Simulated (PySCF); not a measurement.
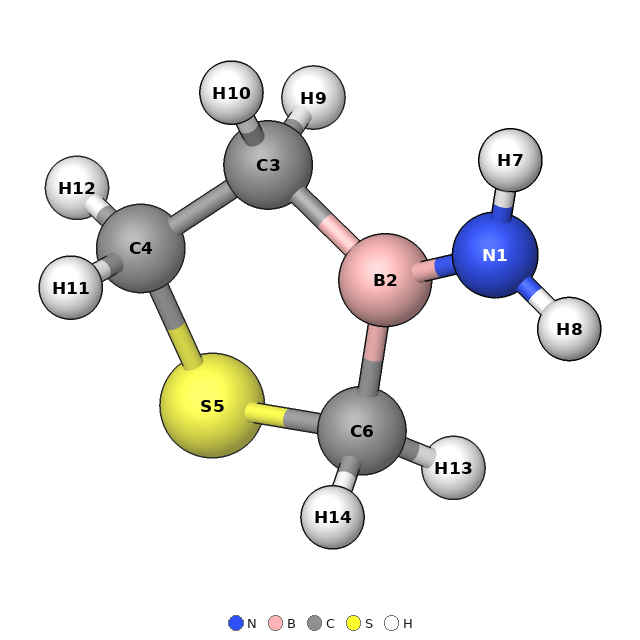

The computed structure is the end point of a GFN2-xTB optimisation. No frequency run is at hand to confirm it as a minimum. Method: B3LYP/pcJ-1 indirect spin-spin coupling, non-relativistic, gas phase (PySCF 2.14.0). Isotopes: 11B, 13C, 1H, 15N, 33S.

Give the spin–spin coupling constants of these pairs, with the number of bonds between them: B2/C6, B2/C3, N1/C6, B2/H10, B2/H13, B2/C4, N1/H10, N1/C4, N1/H14, B2/H12.

```json
{"pair": "B2, C6", "bonds apart": "1", "J (Hz)": "58.3"}
{"pair": "B2, C3", "bonds apart": "1", "J (Hz)": "59.0"}
{"pair": "N1, C6", "bonds apart": "2", "J (Hz)": "−3.2"}
{"pair": "B2, H10", "bonds apart": "2", "J (Hz)": "−2.5"}
{"pair": "B2, H13", "bonds apart": "2", "J (Hz)": "−3.6"}
{"pair": "B2, C4", "bonds apart": "2", "J (Hz)": "1.3"}
{"pair": "N1, H10", "bonds apart": "3", "J (Hz)": "−0.9"}
{"pair": "N1, C4", "bonds apart": "3", "J (Hz)": "−2.2"}
{"pair": "N1, H14", "bonds apart": "3", "J (Hz)": "−0.6"}
{"pair": "B2, H12", "bonds apart": "3", "J (Hz)": "9.2"}
```

The geometry is semi-empirical. Around B such bond lengths and angles can be off by a tenth of an ångström or more and by several degrees, and values that hang on the shape move with them.

Run time: the B3LYP/pcJ-1 indirect spin-spin coupling run behind this (14 atoms in its input) took 1.9 min of wall time on one thread of Intel Xeon at 2.5 GHz, with a peak memory of 1 GiB. The host was shared, so the time is rough.
